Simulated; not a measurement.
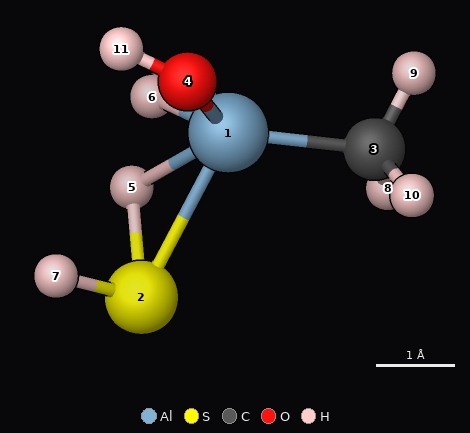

Figure 1. The starting structure (ball-and-stick view, seen at a tilt; atoms are numbered from 1 in the order of the input). Sticks mark near contacts.

**CH₇AlOS: molecular dynamics (part 1 of 4)**

System: CH₇AlOS.
Method: RKS PBE/def2-SVP.

It belongs to a series of runs on one base structure; here: dynamics from the highest image of the converged band. Figures and captions count atoms from 1; the log counts them from 0 in places.

## Output
```
Engine: dft, x86_64-unknown-linux-gnu
Functional definition: PBE
  parameter kappa = 0.804
  parameter beta = 0.06672455060314922
  exchange = pbe_x(kappa = kappa, mu = beta*pi^2/3)
  correlation = pbe_c(beta = beta)
1105 factors; their error is unknown
mean field evaluation 1: about -20598.0300 eV, gradient 7.9e1 eV
mean field evaluation 2: about -20517.2057 eV, gradient 1.9e2 eV
mean field evaluation 4: about -20610.7653 eV, gradient 1.9e1 eV
mean field evaluation 8: about -20611.5375 eV, gradient 1.5e-1 eV
mean field evaluation 16: about -20611.4830 eV, gradient 3.6e-4 eV
mean field -20611.48298850 eV, -757.4580288625 hartree, gradient 2.1e-5 eV, S^2 0.000000; 0 other end points of the search recorded, 0 dependent functions left out
the calculation of the forces begins
reference -20611.48302725 eV, -757.4580302866 hartree; 25, 25 occupied and 74, 74 virtual orbitals, 1105 factors
md step     0: t =     0.00 fs  T =   100.0 K  F+E_penalty+E_count = -20611.48298850 eV  E_kin = 0.116334 eV  conserved = -20611.36665450 eV  (27 SCF iters)
these checks for a lower state are left out or cut short: starts, cluster_reference, orbital_swaps, neighbouring_geometries, increment
1105 factors; their error is unknown
mean field -20611.48067426 eV, -757.4579438155 hartree, gradient 7.9e-6 eV, S^2 0.000000; 0 other end points of the search recorded, 0 dependent functions left out
the calculation of the forces begins
reference -20611.48071296 eV, -757.4579452377 hartree; 25, 25 occupied and 74, 74 virtual orbitals, 1105 factors
md step     1: t =     0.50 fs  T =    98.0 K  F+E_penalty+E_count = -20611.48067426 eV  E_kin = 0.114059 eV  conserved = -20611.36661488 eV  (31 SCF iters)
[... from here on the SCF iterations and repeated set-up lines of each step are left out, up to the last step ...]
md step     2: t =     1.00 fs  T =    92.9 K  F+E_penalty+E_count = -20611.47459021 eV  E_kin = 0.108085 eV  conserved = -20611.36650483 eV  (31 SCF iters)
md step     3: t =     1.50 fs  T =    86.0 K  F+E_penalty+E_count = -20611.46645658 eV  E_kin = 0.100095 eV  conserved = -20611.36636149 eV  (31 SCF iters)
md step     4: t =     2.00 fs  T =    79.3 K  F+E_penalty+E_count = -20611.45850758 eV  E_kin = 0.092272 eV  conserved = -20611.36623563 eV  (32 SCF iters)
md step     5: t =     2.50 fs  T =    74.4 K  F+E_penalty+E_count = -20611.45270582 eV  E_kin = 0.086535 eV  conserved = -20611.36617063 eV  (31 SCF iters)
md step     6: t =     3.00 fs  T =    72.1 K  F+E_penalty+E_count = -20611.45007103 eV  E_kin = 0.083886 eV  conserved = -20611.36618473 eV  (31 SCF iters)
md step     7: t =     3.50 fs  T =    72.3 K  F+E_penalty+E_count = -20611.45039789 eV  E_kin = 0.084134 eV  conserved = -20611.36626432 eV  (31 SCF iters)
md step     8: t =     4.00 fs  T =    74.0 K  F+E_penalty+E_count = -20611.45245851 eV  E_kin = 0.086085 eV  conserved = -20611.36637337 eV  (31 SCF iters)
md step     9: t =     4.50 fs  T =    75.7 K  F+E_penalty+E_count = -20611.45455803 eV  E_kin = 0.088088 eV  conserved = -20611.36647002 eV  (30 SCF iters)
md step    10: t =     5.00 fs  T =    76.2 K  F+E_penalty+E_count = -20611.45518503 eV  E_kin = 0.088662 eV  conserved = -20611.36652288 eV  (31 SCF iters)
md step    11: t =     5.50 fs  T =    74.8 K  F+E_penalty+E_count = -20611.45350683 eV  E_kin = 0.086988 eV  conserved = -20611.36651910 eV  (31 SCF iters)
md step    12: t =     6.00 fs  T =    71.4 K  F+E_penalty+E_count = -20611.44957351 eV  E_kin = 0.083108 eV  conserved = -20611.36646550 eV  (30 SCF iters)
md step    13: t =     6.50 fs  T =    66.9 K  F+E_penalty+E_count = -20611.44421858 eV  E_kin = 0.077836 eV  conserved = -20611.36638252 eV  (31 SCF iters)
md step    14: t =     7.00 fs  T =    62.3 K  F+E_penalty+E_count = -20611.43873902 eV  E_kin = 0.072442 eV  conserved = -20611.36629686 eV  (30 SCF iters)
md step    15: t =     7.50 fs  T =    58.7 K  F+E_penalty+E_count = -20611.43447647 eV  E_kin = 0.068244 eV  conserved = -20611.36623287 eV  (30 SCF iters)
md step    16: t =     8.00 fs  T =    56.9 K  F+E_penalty+E_count = -20611.43243116 eV  E_kin = 0.066225 eV  conserved = -20611.36620647 eV  (30 SCF iters)
md step    17: t =     8.50 fs  T =    57.4 K  F+E_penalty+E_count = -20611.43301521 eV  E_kin = 0.066794 eV  conserved = -20611.36622095 eV  (29 SCF iters)
md step    18: t =     9.00 fs  T =    59.9 K  F+E_penalty+E_count = -20611.43600270 eV  E_kin = 0.069735 eV  conserved = -20611.36626740 eV  (30 SCF iters)
md step    19: t =     9.50 fs  T =    63.9 K  F+E_penalty+E_count = -20611.44066296 eV  E_kin = 0.074332 eV  conserved = -20611.36633075 eV  (30 SCF iters)
md step    20: t =    10.00 fs  T =    68.4 K  F+E_penalty+E_count = -20611.44599665 eV  E_kin = 0.079601 eV  conserved = -20611.36639516 eV  (30 SCF iters)
md step    21: t =    10.50 fs  T =    72.7 K  F+E_penalty+E_count = -20611.45098818 eV  E_kin = 0.084541 eV  conserved = -20611.36644716 eV  (30 SCF iters)
md step    22: t =    11.00 fs  T =    75.9 K  F+E_penalty+E_count = -20611.45482480 eV  E_kin = 0.088349 eV  conserved = -20611.36647546 eV  (30 SCF iters)
md step    23: t =    11.50 fs  T =    77.9 K  F+E_penalty+E_count = -20611.45707893 eV  E_kin = 0.090608 eV  conserved = -20611.36647108 eV  (30 SCF iters)
md step    24: t =    12.00 fs  T =    78.6 K  F+E_penalty+E_count = -20611.45784651 eV  E_kin = 0.091416 eV  conserved = -20611.36643086 eV  (30 SCF iters)
md step    25: t =    12.50 fs  T =    78.6 K  F+E_penalty+E_count = -20611.45778779 eV  E_kin = 0.091425 eV  conserved = -20611.36636262 eV  (30 SCF iters)
md step    26: t =    13.00 fs  T =    78.8 K  F+E_penalty+E_count = -20611.45799647 eV  E_kin = 0.091710 eV  conserved = -20611.36628656 eV  (30 SCF iters)
md step    27: t =    13.50 fs  T =    80.3 K  F+E_penalty+E_count = -20611.45968219 eV  E_kin = 0.093453 eV  conserved = -20611.36622924 eV  (29 SCF iters)
md step    28: t =    14.00 fs  T =    83.9 K  F+E_penalty+E_count = -20611.46376281 eV  E_kin = 0.097551 eV  conserved = -20611.36621152 eV  (29 SCF iters)
md step    29: t =    14.50 fs  T =    89.7 K  F+E_penalty+E_count = -20611.47054030 eV  E_kin = 0.104301 eV  conserved = -20611.36623953 eV  (30 SCF iters)
md step    30: t =    15.00 fs  T =    97.4 K  F+E_penalty+E_count = -20611.47960258 eV  E_kin = 0.113300 eV  conserved = -20611.36630241 eV  (30 SCF iters)
md step    31: t =    15.50 fs  T =   106.3 K  F+E_penalty+E_count = -20611.48998854 eV  E_kin = 0.123611 eV  conserved = -20611.36637739 eV  (29 SCF iters)
md step    32: t =    16.00 fs  T =   115.3 K  F+E_penalty+E_count = -20611.50054258 eV  E_kin = 0.134104 eV  conserved = -20611.36643811 eV  (30 SCF iters)
md step    33: t =    16.50 fs  T =   123.7 K  F+E_penalty+E_count = -20611.51032984 eV  E_kin = 0.143867 eV  conserved = -20611.36646267 eV  (29 SCF iters)
md step    34: t =    17.00 fs  T =   131.1 K  F+E_penalty+E_count = -20611.51898322 eV  E_kin = 0.152543 eV  conserved = -20611.36643995 eV  (29 SCF iters)
md step    35: t =    17.50 fs  T =   138.0 K  F+E_penalty+E_count = -20611.52687733 eV  E_kin = 0.160503 eV  conserved = -20611.36637409 eV  (29 SCF iters)
md step    36: t =    18.00 fs  T =   145.1 K  F+E_penalty+E_count = -20611.53505903 eV  E_kin = 0.168774 eV  conserved = -20611.36628549 eV  (29 SCF iters)
md step    37: t =    18.50 fs  T =   153.6 K  F+E_penalty+E_count = -20611.54492054 eV  E_kin = 0.178714 eV  conserved = -20611.36620669 eV  (29 SCF iters)
md step    38: t =    19.00 fs  T =   164.6 K  F+E_penalty+E_count = -20611.55769024 eV  E_kin = 0.191519 eV  conserved = -20611.36617082 eV  (30 SCF iters)
md step    39: t =    19.50 fs  T =   178.6 K  F+E_penalty+E_count = -20611.57391970 eV  E_kin = 0.207722 eV  conserved = -20611.36619722 eV  (29 SCF iters)
md step    40: t =    20.00 fs  T =   195.0 K  F+E_penalty+E_count = -20611.59318911 eV  E_kin = 0.226908 eV  conserved = -20611.36628092 eV  (29 SCF iters)
md step    41: t =    20.50 fs  T =   213.0 K  F+E_penalty+E_count = -20611.61418925 eV  E_kin = 0.247796 eV  conserved = -20611.36639296 eV  (29 SCF iters)
md step    42: t =    21.00 fs  T =   231.0 K  F+E_penalty+E_count = -20611.63517263 eV  E_kin = 0.268680 eV  conserved = -20611.36649240 eV  (29 SCF iters)
md step    43: t =    21.50 fs  T =   247.6 K  F+E_penalty+E_count = -20611.65459352 eV  E_kin = 0.288051 eV  conserved = -20611.36654276 eV  (29 SCF iters)
md step    44: t =    22.00 fs  T =   262.3 K  F+E_penalty+E_count = -20611.67167775 eV  E_kin = 0.305152 eV  conserved = -20611.36652583 eV  (30 SCF iters)
md step    45: t =    22.50 fs  T =   275.3 K  F+E_penalty+E_count = -20611.68670382 eV  E_kin = 0.320256 eV  conserved = -20611.36644823 eV  (29 SCF iters)
md step    46: t =    23.00 fs  T =   287.6 K  F+E_penalty+E_count = -20611.70089619 eV  E_kin = 0.334557 eV  conserved = -20611.36633917 eV  (31 SCF iters)
md step    47: t =    23.50 fs  T =   300.6 K  F+E_penalty+E_count = -20611.71596927 eV  E_kin = 0.349729 eV  conserved = -20611.36623978 eV  (30 SCF iters)
md step    48: t =    24.00 fs  T =   315.7 K  F+E_penalty+E_count = -20611.73348020 eV  E_kin = 0.367291 eV  conserved = -20611.36618929 eV  (30 SCF iters)
md step    49: t =    24.50 fs  T =   333.5 K  F+E_penalty+E_count = -20611.75421680 eV  E_kin = 0.388006 eV  conserved = -20611.36621040 eV  (30 SCF iters)
md step    50: t =    25.00 fs  T =   353.8 K  F+E_penalty+E_count = -20611.77785123 eV  E_kin = 0.411552 eV  conserved = -20611.36629921 eV  (30 SCF iters)
md step    51: t =    25.50 fs  T =   375.3 K  F+E_penalty+E_count = -20611.80300542 eV  E_kin = 0.436579 eV  conserved = -20611.36642621 eV  (30 SCF iters)
md step    52: t =    26.00 fs  T =   396.4 K  F+E_penalty+E_count = -20611.82771508 eV  E_kin = 0.461168 eV  conserved = -20611.36654733 eV  (30 SCF iters)
md step    53: t =    26.50 fs  T =   415.6 K  F+E_penalty+E_count = -20611.85011915 eV  E_kin = 0.483499 eV  conserved = -20611.36662061 eV  (30 SCF iters)
md step    54: t =    27.00 fs  T =   431.9 K  F+E_penalty+E_count = -20611.86911374 eV  E_kin = 0.502492 eV  conserved = -20611.36662151 eV  (29 SCF iters)
md step    55: t =    27.50 fs  T =   445.4 K  F+E_penalty+E_count = -20611.88473006 eV  E_kin = 0.518178 eV  conserved = -20611.36655204 eV  (30 SCF iters)
md step    56: t =    28.00 fs  T =   457.0 K  F+E_penalty+E_count = -20611.89810159 eV  E_kin = 0.531662 eV  conserved = -20611.36643912 eV  (30 SCF iters)
md step    57: t =    28.50 fs  T =   468.2 K  F+E_penalty+E_count = -20611.91103557 eV  E_kin = 0.544710 eV  conserved = -20611.36632586 eV  (30 SCF iters)
md step    58: t =    29.00 fs  T =   480.6 K  F+E_penalty+E_count = -20611.92533272 eV  E_kin = 0.559076 eV  conserved = -20611.36625640 eV  (30 SCF iters)
md step    59: t =    29.50 fs  T =   495.0 K  F+E_penalty+E_count = -20611.94209748 eV  E_kin = 0.575839 eV  conserved = -20611.36625857 eV  (30 SCF iters)
md step    60: t =    30.00 fs  T =   511.4 K  F+E_penalty+E_count = -20611.96130977 eV  E_kin = 0.594979 eV  conserved = -20611.36633106 eV  (30 SCF iters)
md step    61: t =    30.50 fs  T =   529.0 K  F+E_penalty+E_count = -20611.98184821 eV  E_kin = 0.615404 eV  conserved = -20611.36644392 eV  (30 SCF iters)
md step    62: t =    31.00 fs  T =   546.2 K  F+E_penalty+E_count = -20612.00195180 eV  E_kin = 0.635398 eV  conserved = -20611.36655377 eV  (30 SCF iters)
md step    63: t =    31.50 fs  T =   561.5 K  F+E_penalty+E_count = -20612.01989241 eV  E_kin = 0.653268 eV  conserved = -20611.36662392 eV  (30 SCF iters)
md step    64: t =    32.00 fs  T =   574.1 K  F+E_penalty+E_count = -20612.03455003 eV  E_kin = 0.667912 eV  conserved = -20611.36663785 eV  (30 SCF iters)
md step    65: t =    32.50 fs  T =   583.7 K  F+E_penalty+E_count = -20612.04568131 eV  E_kin = 0.679081 eV  conserved = -20611.36660044 eV  (30 SCF iters)
md step    66: t =    33.00 fs  T =   590.8 K  F+E_penalty+E_count = -20612.05385299 eV  E_kin = 0.687322 eV  conserved = -20611.36653095 eV  (30 SCF iters)
md step    67: t =    33.50 fs  T =   596.3 K  F+E_penalty+E_count = -20612.06014397 eV  E_kin = 0.693690 eV  conserved = -20611.36645393 eV  (30 SCF iters)
md step    68: t =    34.00 fs  T =   601.2 K  F+E_penalty+E_count = -20612.06575998 eV  E_kin = 0.699369 eV  conserved = -20611.36639123 eV  (29 SCF iters)
md step    69: t =    34.50 fs  T =   606.3 K  F+E_penalty+E_count = -20612.07168658 eV  E_kin = 0.705330 eV  conserved = -20611.36635701 eV  (29 SCF iters)
md step    70: t =    35.00 fs  T =   612.1 K  F+E_penalty+E_count = -20612.07846837 eV  E_kin = 0.712114 eV  conserved = -20611.36635426 eV  (28 SCF iters)
md step    71: t =    35.50 fs  T =   618.7 K  F+E_penalty+E_count = -20612.08616320 eV  E_kin = 0.719787 eV  conserved = -20611.36637588 eV  (29 SCF iters)
md step    72: t =    36.00 fs  T =   625.8 K  F+E_penalty+E_count = -20612.09445211 eV  E_kin = 0.728042 eV  conserved = -20611.36640991 eV  (29 SCF iters)
md step    73: t =    36.50 fs  T =   633.0 K  F+E_penalty+E_count = -20612.10281186 eV  E_kin = 0.736363 eV  conserved = -20611.36644924 eV  (29 SCF iters)
md step    74: t =    37.00 fs  T =   639.6 K  F+E_penalty+E_count = -20612.11061807 eV  E_kin = 0.744123 eV  conserved = -20611.36649502 eV  (29 SCF iters)
md step    75: t =    37.50 fs  T =   645.2 K  F+E_penalty+E_count = -20612.11713436 eV  E_kin = 0.750586 eV  conserved = -20611.36654855 eV  (28 SCF iters)
md step    76: t =    38.00 fs  T =   648.9 K  F+E_penalty+E_count = -20612.12150882 eV  E_kin = 0.754911 eV  conserved = -20611.36659794 eV  (29 SCF iters)
md step    77: t =    38.50 fs  T =   650.2 K  F+E_penalty+E_count = -20612.12297057 eV  E_kin = 0.756355 eV  conserved = -20611.36661555 eV  (30 SCF iters)
md step    78: t =    39.00 fs  T =   648.7 K  F+E_penalty+E_count = -20612.12125361 eV  E_kin = 0.754678 eV  conserved = -20611.36657519 eV  (28 SCF iters)
md step    79: t =    39.50 fs  T =   645.1 K  F+E_penalty+E_count = -20612.11698969 eV  E_kin = 0.750514 eV  conserved = -20611.36647583 eV  (30 SCF iters)
md step    80: t =    40.00 fs  T =   640.7 K  F+E_penalty+E_count = -20612.11171876 eV  E_kin = 0.745369 eV  conserved = -20611.36634966 eV  (30 SCF iters)
md step    81: t =    40.50 fs  T =   637.1 K  F+E_penalty+E_count = -20612.10739373 eV  E_kin = 0.741146 eV  conserved = -20611.36624793 eV  (30 SCF iters)
md step    82: t =    41.00 fs  T =   635.6 K  F+E_penalty+E_count = -20612.10559172 eV  E_kin = 0.739377 eV  conserved = -20611.36621502 eV  (29 SCF iters)
md step    83: t =    41.50 fs  T =   636.6 K  F+E_penalty+E_count = -20612.10682119 eV  E_kin = 0.740552 eV  conserved = -20611.36626894 eV  (30 SCF iters)
md step    84: t =    42.00 fs  T =   639.4 K  F+E_penalty+E_count = -20612.11024195 eV  E_kin = 0.743850 eV  conserved = -20611.36639226 eV  (29 SCF iters)
md step    85: t =    42.50 fs  T =   642.5 K  F+E_penalty+E_count = -20612.11392793 eV  E_kin = 0.747388 eV  conserved = -20611.36654000 eV  (29 SCF iters)
md step    86: t =    43.00 fs  T =   643.8 K  F+E_penalty+E_count = -20612.11558289 eV  E_kin = 0.748930 eV  conserved = -20611.36665251 eV  (29 SCF iters)
md step    87: t =    43.50 fs  T =   641.9 K  F+E_penalty+E_count = -20612.11347434 eV  E_kin = 0.746796 eV  conserved = -20611.36667875 eV  (30 SCF iters)
md step    88: t =    44.00 fs  T =   636.6 K  F+E_penalty+E_count = -20612.10722347 eV  E_kin = 0.740623 eV  conserved = -20611.36660060 eV  (30 SCF iters)
md step    89: t =    44.50 fs  T =   628.9 K  F+E_penalty+E_count = -20612.09806922 eV  E_kin = 0.731621 eV  conserved = -20611.36644870 eV  (30 SCF iters)
md step    90: t =    45.00 fs  T =   620.7 K  F+E_penalty+E_count = -20612.08837657 eV  E_kin = 0.722082 eV  conserved = -20611.36629413 eV  (30 SCF iters)
md step    91: t =    45.50 fs  T =   614.0 K  F+E_penalty+E_count = -20612.08053661 eV  E_kin = 0.714325 eV  conserved = -20611.36621137 eV  (31 SCF iters)
md step    92: t =    46.00 fs  T =   610.0 K  F+E_penalty+E_count = -20612.07582894 eV  E_kin = 0.709595 eV  conserved = -20611.36623366 eV  (30 SCF iters)
md step    93: t =    46.50 fs  T =   608.2 K  F+E_penalty+E_count = -20612.07391715 eV  E_kin = 0.707583 eV  conserved = -20611.36633419 eV  (30 SCF iters)
md step    94: t =    47.00 fs  T =   607.6 K  F+E_penalty+E_count = -20612.07324876 eV  E_kin = 0.706799 eV  conserved = -20611.36644980 eV  (30 SCF iters)
md step    95: t =    47.50 fs  T =   606.4 K  F+E_penalty+E_count = -20612.07201714 eV  E_kin = 0.705494 eV  conserved = -20611.36652318 eV  (30 SCF iters)
md step    96: t =    48.00 fs  T =   603.9 K  F+E_penalty+E_count = -20612.06905305 eV  E_kin = 0.702522 eV  conserved = -20611.36653080 eV  (28 SCF iters)
md step    97: t =    48.50 fs  T =   599.8 K  F+E_penalty+E_count = -20612.06420387 eV  E_kin = 0.697719 eV  conserved = -20611.36648516 eV  (28 SCF iters)
md step    98: t =    49.00 fs  T =   594.6 K  F+E_penalty+E_count = -20612.05815265 eV  E_kin = 0.691733 eV  conserved = -20611.36641933 eV  (29 SCF iters)
md step    99: t =    49.50 fs  T =   589.3 K  F+E_penalty+E_count = -20612.05190709 eV  E_kin = 0.685539 eV  conserved = -20611.36636776 eV  (29 SCF iters)
md step   100: t =    50.00 fs  T =   584.4 K  F+E_penalty+E_count = -20612.04625975 eV  E_kin = 0.679908 eV  conserved = -20611.36635167 eV  (29 SCF iters)
md step   101: t =    50.50 fs  T =   580.3 K  F+E_penalty+E_count = -20612.04146120 eV  E_kin = 0.675091 eV  conserved = -20611.36636998 eV  (29 SCF iters)
md step   102: t =    51.00 fs  T =   576.7 K  F+E_penalty+E_count = -20612.03724306 eV  E_kin = 0.670843 eV  conserved = -20611.36640007 eV  (28 SCF iters)
md step   103: t =    51.50 fs  T =   573.1 K  F+E_penalty+E_count = -20612.03317156 eV  E_kin = 0.666761 eV  conserved = -20611.36641049 eV  (28 SCF iters)
md step   104: t =    52.00 fs  T =   569.7 K  F+E_penalty+E_count = -20612.02912341 eV  E_kin = 0.662740 eV  conserved = -20611.36638346 eV  (29 SCF iters)
md step   105: t =    52.50 fs  T =   566.6 K  F+E_penalty+E_count = -20612.02553679 eV  E_kin = 0.659203 eV  conserved = -20611.36633379 eV  (30 SCF iters)
md step   106: t =    53.00 fs  T =   564.6 K  F+E_penalty+E_count = -20612.02317095 eV  E_kin = 0.656868 eV  conserved = -20611.36630336 eV  (30 SCF iters)
md step   107: t =    53.50 fs  T =   564.0 K  F+E_penalty+E_count = -20612.02247273 eV  E_kin = 0.656144 eV  conserved = -20611.36632844 eV  (31 SCF iters)
md step   108: t =    54.00 fs  T =   564.4 K  F+E_penalty+E_count = -20612.02304415 eV  E_kin = 0.656639 eV  conserved = -20611.36640473 eV  (31 SCF iters)
md step   109: t =    54.50 fs  T =   565.0 K  F+E_penalty+E_count = -20612.02371832 eV  E_kin = 0.657233 eV  conserved = -20611.36648491 eV  (31 SCF iters)
md step   110: t =    55.00 fs  T =   564.5 K  F+E_penalty+E_count = -20612.02327232 eV  E_kin = 0.656759 eV  conserved = -20611.36651346 eV  (30 SCF iters)
md step   111: t =    55.50 fs  T =   562.9 K  F+E_penalty+E_count = -20612.02126878 eV  E_kin = 0.654803 eV  conserved = -20611.36646626 eV  (30 SCF iters)
md step   112: t =    56.00 fs  T =   560.5 K  F+E_penalty+E_count = -20612.01842807 eV  E_kin = 0.652063 eV  conserved = -20611.36636537 eV  (31 SCF iters)
md step   113: t =    56.50 fs  T =   558.8 K  F+E_penalty+E_count = -20612.01629619 eV  E_kin = 0.650032 eV  conserved = -20611.36626404 eV  (31 SCF iters)
md step   114: t =    57.00 fs  T =   558.9 K  F+E_penalty+E_count = -20612.01642758 eV  E_kin = 0.650211 eV  conserved = -20611.36621681 eV  (29 SCF iters)
```

Timing: the PBE/def2-SVP dynamics run behind this (11 atoms in its input) took 3.4 min on 2 threads of AMD EPYC 9R14 (Zen 4), with a peak memory of 0.15 GiB. The command was `dft run input.yaml --threads 2 --pin off --max-ram 3072MiB --backend cpu --events-out ev --progress --plain --runs-dir out`. The host was shared, and the program was a development build.
